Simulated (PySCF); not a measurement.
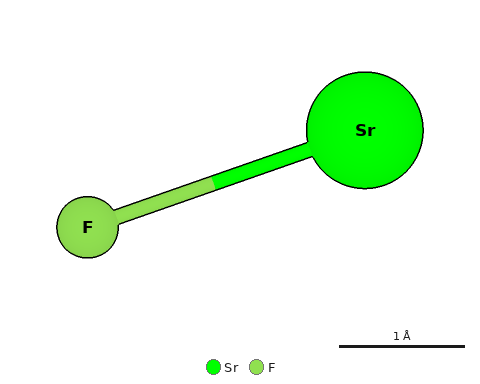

A diatomic species, drawn at its PBEsol/STO-3G (UKS) bond length. State: neutral, doublet. Singly occupied orbitals: σ↑. Program: PySCF 2.14.0; non-relativistic.

Give the equilibrium distance, the harmonic wavenumber and the dissociation energy to ground-configuration atoms with PBE/STO-3G (UKS); PBEsol/STO-3G (UKS); PW91/STO-3G (UKS); r2SCAN/STO-3G (UKS).

The species is SrF.

| level | r_e (Å) | ω_e (cm⁻¹) | D_e (eV) |
| --- | --- | --- | --- |
| PBE/STO-3G (UKS) | 2.364 | 443 | 2.16 |
| PBEsol/STO-3G (UKS) | 2.353 | 450 | 2.23 |
| PW91/STO-3G (UKS) | 2.361 | 444 | 2.19 |
| r2SCAN/STO-3G (UKS) | 2.358 | 446 | 1.92 |
